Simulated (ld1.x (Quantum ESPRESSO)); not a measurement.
**Pseudopotential generation for ruthenium: PAW, LDA (PZ)**

Aim: build the potential from the settings below, then test how well it stands in for the atom: other configurations, scattering, ghost states and the plane-wave cutoff that it needs.

The numbers are computed with ld1.x (Quantum ESPRESSO) 7.5 (LDA (PZ), scalar-relativistic, spin-unpolarised reference atom).

## Step 1: Settings

The settings as typed:

- element: ruthenium (Ru, Z = 44)
- type: PAW
- frozen core: [Ar] 3d10
- valence charge: 16
- reference configuration: 4s2 4p6 4d7 5s0.75 5p0.25
- partial waves: 4s (bound): rcut 1.30, rcutus 1.70 bohr; 5s (bound): rcut 1.30, rcutus 1.70 bohr; 4p (bound): rcut 1.80, rcutus 2.25 bohr; 5p (bound): rcut 1.80, rcutus 2.25 bohr; 4d (bound): rcut 1.05, rcutus 1.45 bohr; 4d channel at 0.05 Ry: rcut 1.05, rcutus 1.45 bohr
- local potential: all-electron potential smoothed inside 1.70 bohr (lloc = -1)
- core correction: a·sin(br)/r model core inside 1.50 bohr
- augmentation charge: BESSEL, radius 1.00 bohr

An earlier all-electron run gives the scale for the radii.

All-electron outer shells of the reference configuration (LDA (PZ), scalar-relativistic, ld1.x):

```tsv
shell	level (eV)	outermost node (bohr)	outermost maximum (bohr)
3p	-447.33	0.16	0.36
3d	-273.91	–	0.30
4s	-76.87	0.48	0.91
4p	-46.96	0.49	0.98
4d	-5.81	0.48	1.21
5s	-4.82	1.24	2.69
5p	-1.30	1.41	3.82
```

## Step 2: Generation

Ru.in

```
 &input
   title='Ru', zed=44., rel=1, dft='PZ', iswitch=3,
   config='[Kr] 4d7 5s0.75 5p0.25',
   nld=3, rlderiv=2.45, eminld=-8.0, emaxld=5.0, deld=0.04
 /
 &inputp
   pseudotype=3, lpaw=.true., tm=.true., lloc=-1, rcloc=1.70,
   nlcc=.true., rcore=1.50,
   which_augfun='BESSEL', rmatch_augfun=1.00,
   file_pseudopw='Ru.UPF', file_wfcaegen='ae.wfc', file_wfcncgen='nc.wfc', file_beta='beta', file_chi='chi', file_wfcusgen='us.wfc'
 /
6
4S  1  0   2.00   0.00  1.30  1.70  0.0
5S  2  0   0.75   0.00  1.30  1.70  0.0
4P  2  1   6.00   0.00  1.80  2.25  0.0
5P  3  1   0.25   0.00  1.80  2.25  0.0
4D  3  2   7.00   0.00  1.05  1.45  0.0
4D  3  2   0.00   0.05  1.05  1.45  0.0
 &test
   configts(1)='4s2 4p6 4d7 5s0.75 5p0.25'
 /
```

Started as:

```console
$ ld1.x < Ru.in > Ru.out
```

The output, Ru.out (without the banner and most projector matrices):

```text
     Program LD1 v.7.5
     --------------------------- All-electron run ----------------------------

     Ru
     scalar relativistic calculation

     atomic number is 44.00
     dft =PZ   lsd =0 sic =0 latt =0  beta=0.20 tr2=1.0E-14
     Exchange-correlation= PZ
                           (   1   1   0   0   0   0   0)
     mesh =1233 r(mesh) = 101.06970 a.u. xmin = -7.00 dx = 0.01250
     1 Ry =  13.60569312 eV, c = 137.03599908

     n l     nl                  e(Ry)          e(Ha)          e(eV)
     1 0     1S 1( 2.00)     -1610.2816      -805.1408    -21908.9969
     2 0     2S 1( 2.00)      -231.6111      -115.8055     -3151.2295
     2 1     2P 1( 6.00)      -207.5854      -103.7927     -2824.3432
     3 0     3S 1( 2.00)       -40.7730       -20.3865      -554.7446
     3 1     3P 1( 6.00)       -32.8779       -16.4389      -447.3263
     4 0     4S 1( 2.00)        -5.6495        -2.8248       -76.8660
     4 1     4P 1( 6.00)        -3.4513        -1.7256       -46.9568
     3 2     3D 1(10.00)       -20.1321       -10.0661      -273.9116
     4 2     4D 1( 7.00)        -0.4273        -0.2137        -5.8139
     5 0     5S 1( 0.75)        -0.3542        -0.1771        -4.8185
     5 1     5P 1( 0.25)        -0.0954        -0.0477        -1.2986

     final scf error:  4.9E-15 reached in  32 iterations

     Etot =   -9052.489369 Ry,   -4526.244684 Ha, -123165.392353 eV

     Ekin =    9358.545233 Ry,    4679.272617 Ha,  127329.494521 eV
     Encl =  -21845.079980 Ry,  -10922.539990 Ha, -297217.454455 eV
     Eh   =    3691.700466 Ry,    1845.850233 Ha,   50228.143638 eV
     Exc  =    -257.655088 Ry,    -128.827544 Ha,   -3505.576058 eV

     normalization and overlap integrals

     s(1S/1S) =  1.000000  <r> =   0.0335  <r2> =    0.0015  r(max) =   0.0216
     s(2S/2S) =  1.000000  <r> =   0.1458  <r2> =    0.0251  r(max) =   0.1229
     s(2P/2P) =  1.000000  <r> =   0.1270  <r2> =    0.0197  r(max) =   0.0981
     s(3S/3S) =  1.000000  <r> =   0.4034  <r2> =    0.1864  r(max) =   0.3600
     s(3P/3P) =  1.000000  <r> =   0.4036  <r2> =    0.1894  r(max) =   0.3555
     s(4S/4S) =  1.000000  <r> =   1.0177  <r2> =    1.1754  r(max) =   0.9078
     s(4P/4P) =  1.000000  <r> =   1.1275  <r2> =    1.4609  r(max) =   0.9785
     s(3D/3D) =  1.000000  <r> =   0.3844  <r2> =    0.1770  r(max) =   0.3022
     s(4D/4D) =  1.000000  <r> =   1.6988  <r2> =    3.6169  r(max) =   1.2102
     s(5S/5S) =  1.000000  <r> =   3.3183  <r2> =   12.7283  r(max) =   2.6934
     s(5P/5P) =  1.000000  <r> =   5.0303  <r2> =   30.2419  r(max) =   3.8221

     ------------------------ End of All-electron run ------------------------

     --------------------- Generating PAW atomic setup --------------------

      Generating local potential from pseudized AE potential:
      Matching radius rcloc =   1.7000

      Local pseudo, rcloc= 1.717 Estimated cut-off energy=     8.53 Ry

      Computing core charge for nlcc:

       r > 1.52 : true rho core
       r < 1.52 : rho core = a sin(br)/r    a=   0.02  b=   1.93

      Integrated core pseudo-charge :   0.01
      Wfc-us  4S rcutus= 1.717  Estimated cut-off energy=    18.83 Ry
      Wfc-us  5S rcutus= 1.717  Estimated cut-off energy=    38.22 Ry
      Wfc-us  4P rcutus= 2.261  Estimated cut-off energy=    17.32 Ry
      Wfc-us  5P rcutus= 2.261  Estimated cut-off energy=    32.50 Ry
      Wfc-us  4D rcutus= 1.442  Estimated cut-off energy=    54.27 Ry
      Wfc-us  4D rcutus= 1.442  Estimated cut-off energy=    55.45 Ry

     Required augmentation: BESSEL   radius:    1.000000
     Suggested rho cutoff for augmentation:  98.63 Ry

     Estimated PAW energy = -421.869313 Ryd

     The PAW screened D coefficients
     4.90263     3.13304     0.00000     0.00000     0.00000     0.00000
     3.13304     1.36077     0.00000     0.00000     0.00000     0.00000
     0.00000     0.00000    -2.25999     0.72577     0.00000     0.00000
     0.00000     0.00000     0.72577     0.33872     0.00000     0.00000
     0.00000     0.00000     0.00000     0.00000    -0.66876    -0.50873
     0.00000     0.00000     0.00000     0.00000    -0.50873    -0.38637

     The PAW descreened D coefficients (US)
     0.34207    -1.07464     0.00000     0.00000     0.00000     0.00000
    -1.07464    -1.10728     0.00000     0.00000     0.00000     0.00000
     0.00000     0.00000     8.99043    -2.42070     0.00000     0.00000
     0.00000     0.00000    -2.42070    -3.86126     0.00000     0.00000
     0.00000     0.00000     0.00000     0.00000    -0.17337    -0.10873
     0.00000     0.00000     0.00000     0.00000    -0.10873    -0.06410

     ------------------- End of pseudopotential generation -------------------

     [... the all-electron block is printed once more ...]


     Computing logarithmic derivative in   2.45243
     Computing logarithmic derivative in   2.45243
     Computing the partial wave expansion
     R is outside the sphere for l=    0 j= 0.00
     R is outside the sphere for l=    0 j= 0.00
     R is outside the sphere for l=    1 j= 0.00
     R is outside the sphere for l=    1 j= 0.00
     R is outside the sphere for l=    2 j= 0.00
     R is outside the sphere for l=    2 j= 0.00

     ---------------------- Testing the pseudopotential ----------------------

     Ru
     scalar relativistic calculation

     atomic number is 44.00   valence charge is 16.00
     dft = SLA  PZ   NOGX NOGC   lsd =0 sic =0 latt =0  beta=0.20 tr2=1.0E-14
     mesh =1233 r(mesh) = 101.06970 xmin = -7.00 dx = 0.01250

     n l     nl             e AE (Ry)        e PS (Ry)    De AE-PS (Ry)
     1 0     4S   1( 2.00)       -5.64955       -5.64953       -0.00002
     2 1     4P   1( 6.00)       -3.45126       -3.45125       -0.00002
     3 2     4D   1( 7.00)       -0.42731       -0.42731       -0.00001
     2 0     5S   1( 0.75)       -0.35415       -0.35415       -0.00000
     3 1     5P   1( 0.25)       -0.09544       -0.09544       -0.00000

     eps = 8.0E-15  iter =  6

     Etot =   -9052.489369 Ry,   -4526.244684 Ha, -123165.392353 eV
     Etotps =  -421.869317 Ry,    -210.934658 Ha,   -5739.824459 eV

     Ekin =     263.317759 Ry,     131.658880 Ha,    3582.620625 eV
     Encl =    -588.327651 Ry,    -294.163826 Ha,   -8004.605476 eV
     Ehrt =     160.795744 Ry,      80.397872 Ha,    2187.737542 eV
     Ecxc =    -257.655168 Ry,    -128.827584 Ha,   -3505.577150 eV
     (Ecc =      -0.002826 Ry,      -0.001413 Ha,      -0.038447 eV)

     ---------------------- End of pseudopotential test ----------------------
```

It took 2.1 s on 1 thread, shared host. (Generation and the later configuration tests together.)

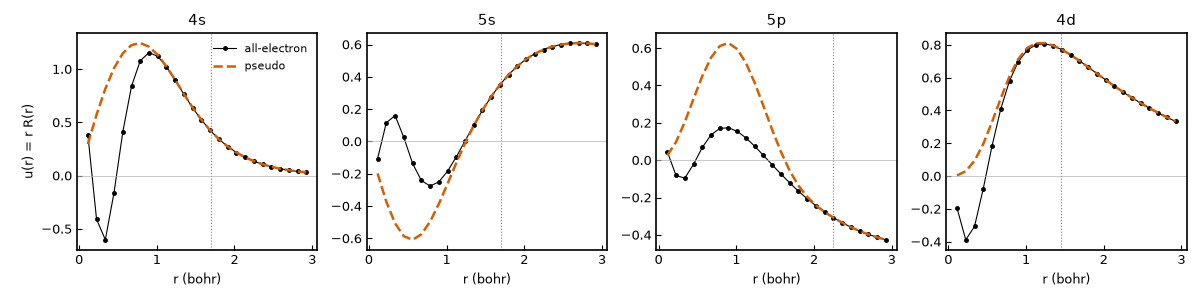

All-electron and pseudo partial waves (4s, 5s, 5p, 4d), with the matching radii dotted. The curves join 26 sampled radii, too few to resolve the innermost nodes.

(Continued in part 2 of 2.)
